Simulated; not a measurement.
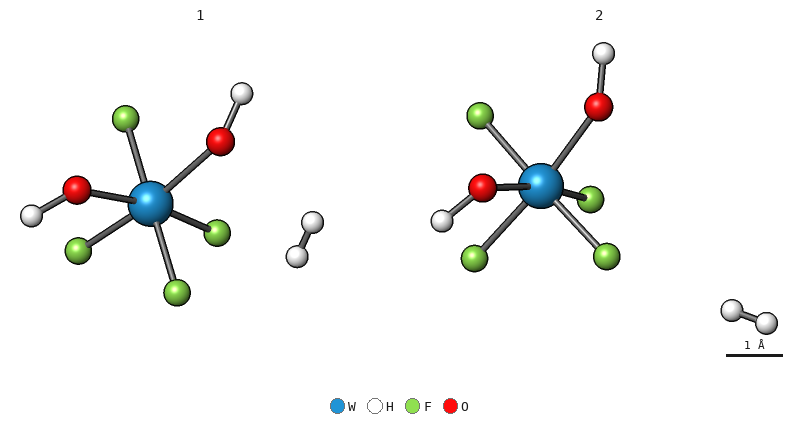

Two geometries of WH4O2F4, drawn at one scale. One is the start of a relaxation, the other its converged end. A ball-and-stick model, seen face on.

Theory: RKS revPBE/def2-SVP. Set-up: no spin polarisation; force threshold 0.03 eV/Å; at most 50 steps.

Question: Which geometry has the lower energy?

Answer: Structure 2 is the relaxed one. The run was meant to prepare an end point of a later path (reaction) calculation, from a guessed geometry; whether the relaxed structure still is that end point isn't judged here. An H atom moves most after the best rigid fit: 2.34 Å. By element the largest moves are H 2.34 Å, F 0.95 Å, O 0.91 Å, W 0.43 Å. Near-neighbour distances that change, for instance: H–W 2.938 → 4.575 Å, H–H 0.718 → 0.767 Å, O–W 1.911 → 1.871 Å, O–W 1.882 → 1.894 Å. Bond angles that change, for instance: W–O–H 133.6° → 143.8°, W–O–H 134.9° → 128.3°, F–W–O 97.2° → 92.7°. Over 35 accepted moves (38 points after the start) the energy falls by 0.399 eV. The largest force component goes from 1.5 to 0.027 eV/Å. The line search rejected the trial steps at points 11, 14, 16 of the run, counted from 0. The forces were under the threshold at step 15 (counted from 0), but the run went on from there.

Limits of the set-up: the start holds two separate molecules, 2.2 Å apart at their closest, whose relative position is a soft coordinate and is computed without a dispersion correction.

The revPBE/def2-SVP relaxation behind this (11 atoms in its input) took 28 s of wall time on 4 threads of AMD EPYC 9R45 (Zen 5), with a peak memory of 0.21 GiB. Launch command: `dft run input.yaml --threads 4 --pin off --max-ram 5120MiB --backend cpu --events-out ev --progress --plain --runs-dir out`. The host was shared, so the time is rough. The program was a development build.
